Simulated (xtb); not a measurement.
**Geometry relaxation, with input and output: C2H5GaS2 (part 1 of 4)**

System: C2H5GaS2.
Method: GFN1-xTB (xtb 6.7.1).

The geometry comes from this level: GFN2-xTB.

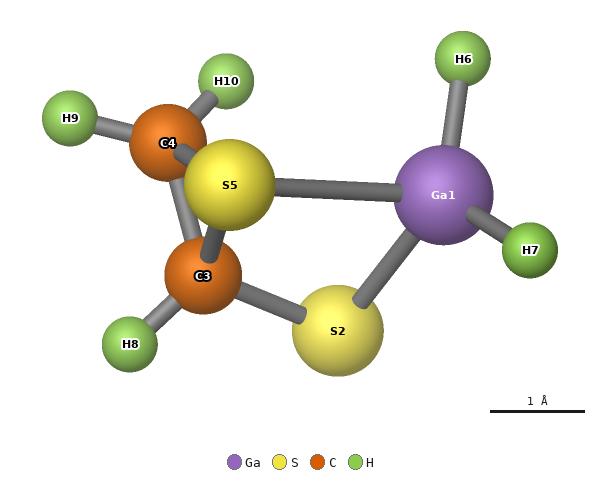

**Figure 1.** The starting structure (ball-and-stick view, seen at a tilt; atoms are numbered from 1 in the order of the input). Sticks mark near contacts.

The input (input.xyz):
```
10
start
Ga    -0.36485000     0.48213000    -1.66815000
S     -0.15714000    -1.65303000    -0.88603000
C      0.60210000    -0.87175000     0.53133000
C     -0.17234000     0.07368000     1.35579000
S      1.09199000     0.89968000     0.35922000
H     -1.67606000     1.26183000    -1.31548000
H      0.50418000     0.90149000    -2.88341000
H      1.35317000    -1.48382000     1.01655000
H      0.02485000     0.12009000     2.41964000
H     -1.20591000     0.26969000     1.07054000
```

File .CHRG:
```
0
```

File .UHF:
```
0
```

Launch command:
```bash
xtb input.xyz --gfn 1 --ohess vtight > out.txt
```

Log:
```
* xtb version 6.7.1
   ID    Z sym.   atoms
    1   31 Ga     1
    2   16 S      2, 5
    3    6 C      3, 4
    4    1 H      6-10

           -------------------------------------------------
          |                Calculation Setup                |
           -------------------------------------------------

          program call               : xtb input.xyz --gfn 1 --ohess vtight
          coordinate file            : input.xyz
          omp threads                :                     1

           -------------------------------------------------
          |                 G F N 1 - x T B                 |
           -------------------------------------------------

      * Hamiltonian:
        H0-scaling (s, p, d)           1.850000    2.250000    2.000000
        zeta-weighting                 0.000000
      * Dispersion:
        s8                             2.400000
        a1                             0.630000
        a2                             5.000000
        s9                             0.000000
      * Repulsion:
        kExp                           1.500000
        rExp                           1.000000
      * Coulomb:
        alpha                          2.000000
        third order                    atomic
        anisotropic                    false
      * Halogen bond correction:
        rad-scale                      1.300000
        damping                        0.440000

          ...................................................
          :                      SETUP                      :
          :.................................................:
          :  # basis functions                  48          :
          :  # atomic orbitals                  45          :
          :  # shells                           23          :
          :  # electrons                        28          :
          :  # halogen bonds                     0          :
          :  max. iterations                   250          :
          :  Hamiltonian                  GFN1-xTB          :
          :  restarted?                      false          :
          :  GBSA solvation                  false          :
          :  PC potential                    false          :
          :  electronic temp.          300.0000000     K    :
          :  accuracy                    1.0000000          :
          :  -> integral cutoff          0.2500000E+02      :
          :  -> integral neglect         0.1000000E-07      :
          :  -> SCF convergence          0.1000000E-05 Eh   :
          :  -> wf. convergence          0.2000000E-04 e    :
          :  Broyden damping             0.4000000          :
          :  net charge                          0          :
          :  unpaired electrons                  0          :
          ...................................................

 iter      E             dE          RMSdq      gap      omega  full diag
   1    -15.7042533 -0.157043E+02  0.649E+00    4.47       0.0  T
   2    -15.7688767 -0.646234E-01  0.391E+00    3.71       1.0  T
   3    -15.7669800  0.189666E-02  0.103E+00    3.49       1.0  T
   4    -15.7703272 -0.334719E-02  0.355E-01    3.66       1.0  T
   5    -15.7711647 -0.837541E-03  0.581E-02    3.60       1.0  T
   6    -15.7711965 -0.317553E-04  0.104E-02    3.62       3.0  T
   7    -15.7711970 -0.518775E-06  0.146E-03    3.62      21.6  T
   8    -15.7711970 -0.703588E-08  0.705E-04    3.62      44.9  T
   9    -15.7711970 -0.307734E-09  0.170E-04    3.62     186.3  T
  10    -15.7711970 -0.711182E-10  0.362E-05    3.62     872.4  T

   *** convergence criteria satisfied after 10 iterations ***

         #    Occupation            Energy/Eh            Energy/eV
      -------------------------------------------------------------
         1        2.0000           -0.9032951             -24.5799
       ...           ...                  ...                  ...
         8        2.0000           -0.5126508             -13.9499
         9        2.0000           -0.5024991             -13.6737
        10        2.0000           -0.4914060             -13.3718
        11        2.0000           -0.4444047             -12.0929
        12        2.0000           -0.4377723             -11.9124
        13        2.0000           -0.4182692             -11.3817
        14        2.0000           -0.3956337             -10.7657 (HOMO)
        15                         -0.2626397              -7.1468 (LUMO)
        16                         -0.2099414              -5.7128
        17                         -0.1709400              -4.6515
        18                         -0.1565061              -4.2587
        19                         -0.1229660              -3.3461
       ...                                ...                  ...
        45                          0.9308712              25.3303
      -------------------------------------------------------------
                  HL-Gap            0.1329939 Eh            3.6189 eV
             Fermi-level           -0.3291367 Eh           -8.9563 eV

 SCC (total)                   0 d,  0 h,  0 min,  0.009 sec
 SCC setup                      ...        0 min,  0.000 sec (  0.620%)
 Dispersion                     ...        0 min,  0.000 sec (  0.258%)
 classical contributions        ...        0 min,  0.000 sec (  0.248%)
 integral evaluation            ...        0 min,  0.002 sec ( 25.182%)
 iterations                     ...        0 min,  0.002 sec ( 26.235%)
 molecular gradient             ...        0 min,  0.004 sec ( 46.289%)
 printout                       ...        0 min,  0.000 sec (  1.103%)

         :::::::::::::::::::::::::::::::::::::::::::::::::::::
         ::                     SUMMARY                     ::
         :::::::::::::::::::::::::::::::::::::::::::::::::::::
         :: total energy             -15.666286099620 Eh    ::
         :: gradient norm              0.014605996160 Eh/a0 ::
         :: HOMO-LUMO gap              3.618949076824 eV    ::
         ::.................................................::
         :: SCC energy               -15.771197003750 Eh    ::
         :: -> electrostatic           0.013630160180 Eh    ::
         :: repulsion energy           0.109503321905 Eh    ::
         :: dispersion energy         -0.004592417775 Eh    ::
         :: halogen bond corr.         0.000000000000 Eh    ::
         :: add. restraining           0.000000000000 Eh    ::
         :: total charge               0.000000000000 e     ::
         :::::::::::::::::::::::::::::::::::::::::::::::::::::

      -----------------------------------------------------------
     |                   =====================                   |
     |                        A N C O P T                        |
     |                   =====================                   |
     |               Approximate Normal Coordinate               |
     |                Rational Function Optimizer                |
      -----------------------------------------------------------
      -----------------------------------------------------------
     |                   =====================                   |
     |                        A N C O P T                        |
     |                   =====================                   |
     |               Approximate Normal Coordinate               |
     |                Rational Function Optimizer                |
      -----------------------------------------------------------

          ...................................................
          :                      SETUP                      :
          :.................................................:
          :   optimization level         verytight          :
          :   max. optcycles                   200          :
          :   ANC micro-cycles                  20          :
          :   degrees of freedom                24          :
          :.................................................:
          :   RF solver                   davidson          :
          :   write xtbopt.log                true          :
          :   linear?                        false          :
          :   energy convergence         0.1000000E-06 Eh   :
          :   grad. convergence          0.2000000E-03 Eh/α :
          :   maxmium RF displ.          1.0000000          :
          :   Hlow (freq-cutoff)         0.1000000E-01      :
          :   Hmax (freq-cutoff)         5.0000000          :
          :   S6 in model hess.         20.0000000          :
          ...................................................

generating ANC from exact Hessian ...
Using Lindh-Hessian (1995)
 Shifting diagonal of input Hessian by    9.1779515089747601E-003
 Lowest  eigenvalues of input Hessian
    0.000000    0.000000    0.000000    0.000000    0.000000    0.000000
    0.010000    0.010231    0.010839    0.012363    0.016243    0.028088
    0.037656    0.040755    0.056729    0.073172    0.105830    0.116976
 Highest eigenvalues
    0.421927    0.826266    0.982094    1.087633    1.267095    1.592746

........................................................................
.............................. CYCLE    1 ..............................
........................................................................

 iter      E             dE          RMSdq      gap      omega  full diag
   1    -15.7711970 -0.157712E+02  0.319E-06    3.62       0.0  T
   2    -15.7711970 -0.195399E-13  0.132E-06    3.62   23931.6  T
   3    -15.7711970  0.106581E-13  0.344E-07    3.62   91974.6  T
     SCC iter.                  ...        0 min,  0.001 sec
     gradient                   ...        0 min,  0.004 sec
 * total energy  :   -15.6662861 Eh     change       -0.1080736E-10 Eh
   gradient norm :     0.0145957 Eh/α   predicted     0.0000000E+00 (-100.00%)
   displ. norm   :     0.2978424 α      lambda       -0.2458722E-02
   maximum displ.:     0.2297429 α      in ANC's #2, #4, #12, ...

........................................................................
.............................. CYCLE    2 ..............................
........................................................................

 iter      E             dE          RMSdq      gap      omega  full diag
   1    -15.7754632 -0.157755E+02  0.104E-01    3.61       0.0  T
   2    -15.7755381 -0.749252E-04  0.454E-02    3.53       1.0  T
   3    -15.7755502 -0.120714E-04  0.251E-02    3.54       1.3  T
   4    -15.7755515 -0.136020E-05  0.926E-03    3.54       3.4  T
   5    -15.7755517 -0.158002E-06  0.145E-03    3.54      21.8  T
   6    -15.7755517 -0.718007E-08  0.391E-04    3.54      80.9  T
   7    -15.7755517 -0.527823E-09  0.590E-05    3.54     535.9  T
   8    -15.7755517 -0.119336E-10  0.143E-05    3.54    2209.2  T
     SCC iter.                  ...        0 min,  0.002 sec
     gradient                   ...        0 min,  0.004 sec
 * total energy  :   -15.6674374 Eh     change       -0.1151268E-02 Eh
   gradient norm :     0.0076572 Eh/α   predicted    -0.1338417E-02 (  16.26%)
   displ. norm   :     0.1915317 α      lambda       -0.6078825E-03
   maximum displ.:     0.1584011 α      in ANC's #2, #5, #4, ...

........................................................................
.............................. CYCLE    3 ..............................
........................................................................

 iter      E             dE          RMSdq      gap      omega  full diag
   1    -15.7764595 -0.157765E+02  0.267E-02    3.55       0.0  T
   2    -15.7764636 -0.412371E-05  0.825E-03    3.56       3.8  T
   3    -15.7764639 -0.269636E-06  0.290E-03    3.56      10.9  T
   4    -15.7764639 -0.107920E-07  0.125E-03    3.56      25.3  T
   5    -15.7764639 -0.610232E-10  0.365E-04    3.56      86.5  T
   6    -15.7764639 -0.108592E-08  0.121E-04    3.56     262.0  T
   7    -15.7764639 -0.360849E-10  0.308E-05    3.56    1027.1  T
     SCC iter.                  ...        0 min,  0.001 sec
     gradient                   ...        0 min,  0.004 sec
 * total energy  :   -15.6678407 Eh     change       -0.4032923E-03 Eh
   gradient norm :     0.0035698 Eh/α   predicted    -0.3150922E-03 ( -21.87%)
   displ. norm   :     0.1816844 α      lambda       -0.3341071E-03
   maximum displ.:     0.1678466 α      in ANC's #2, #3, #1, ...

........................................................................
.............................. CYCLE    4 ..............................
........................................................................

 iter      E             dE          RMSdq      gap      omega  full diag
   1    -15.7765544 -0.157766E+02  0.176E-02    3.56       0.0  T
   2    -15.7765563 -0.190064E-05  0.779E-03    3.57       4.1  T
   3    -15.7765565 -0.157852E-06  0.438E-03    3.57       7.2  T
   4    -15.7765566 -0.806761E-07  0.156E-03    3.57      20.3  T
   5    -15.7765566 -0.238603E-08  0.396E-04    3.57      79.8  T
   6    -15.7765566 -0.193889E-09  0.707E-05    3.57     447.6  T
   7    -15.7765566 -0.217693E-10  0.210E-05    3.57    1506.3  T
     SCC iter.                  ...        0 min,  0.001 sec
     gradient                   ...        0 min,  0.004 sec
 * total energy  :   -15.6680807 Eh     change       -0.2400139E-03 Eh
   gradient norm :     0.0028715 Eh/α   predicted    -0.1725689E-03 ( -28.10%)
   displ. norm   :     0.1446768 α      lambda       -0.1678636E-03
   maximum displ.:     0.1324072 α      in ANC's #2, #3, #1, ...

........................................................................
.............................. CYCLE    5 ..............................
........................................................................

 iter      E             dE          RMSdq      gap      omega  full diag
   1    -15.7766248 -0.157766E+02  0.121E-02    3.57       0.0  T
   2    -15.7766258 -0.100308E-05  0.494E-03    3.57       6.4  T
   3    -15.7766259 -0.766896E-07  0.229E-03    3.57      13.8  T
   4    -15.7766259 -0.193475E-07  0.105E-03    3.57      30.0  T
   5    -15.7766259 -0.231349E-08  0.254E-04    3.57     124.3  T
   6    -15.7766259 -0.119620E-09  0.284E-05    3.57    1114.8  T
   7    -15.7766259 -0.540012E-11  0.501E-06    3.57    6312.2  T
     SCC iter.                  ...        0 min,  0.001 sec
     gradient                   ...        0 min,  0.004 sec
 * total energy  :   -15.6682136 Eh     change       -0.1329730E-03 Eh
   gradient norm :     0.0030769 Eh/α   predicted    -0.8568719E-04 ( -35.56%)
   displ. norm   :     0.1125743 α      lambda       -0.1130603E-03
   maximum displ.:     0.1098374 α      in ANC's #2, #1, #4, ...

........................................................................
.............................. CYCLE    6 ..............................
........................................................................

 iter      E             dE          RMSdq      gap      omega  full diag
   1    -15.7770210 -0.157770E+02  0.720E-03    3.57       0.0  T
   2    -15.7770215 -0.483742E-06  0.276E-03    3.57      11.5  T
   3    -15.7770215 -0.343781E-07  0.129E-03    3.57      24.6  T
   4    -15.7770215 -0.181923E-08  0.669E-04    3.57      47.3  T
   5    -15.7770215 -0.137142E-08  0.212E-04    3.57     149.4  T
   6    -15.7770215 -0.797051E-10  0.298E-05    3.57    1061.5  T
   7    -15.7770215 -0.189182E-11  0.421E-06    3.57    7517.1  T
     SCC iter.                  ...        0 min,  0.001 sec
     gradient                   ...        0 min,  0.004 sec
 * total energy  :   -15.6683040 Eh     change       -0.9035765E-04 Eh
   gradient norm :     0.0019882 Eh/α   predicted    -0.5724752E-04 ( -36.64%)
   displ. norm   :     0.1668814 α      lambda       -0.7756981E-04
   maximum displ.:     0.1558924 α      in ANC's #2, #3, #1, ...

........................................................................
.............................. CYCLE    7 ..............................
........................................................................
```

Timing: the xtb run behind this (10 atoms in its input) took 0.61 s of wall time on one thread of Intel Xeon 6975P-C (Granite Rapids). The host was shared with other jobs.
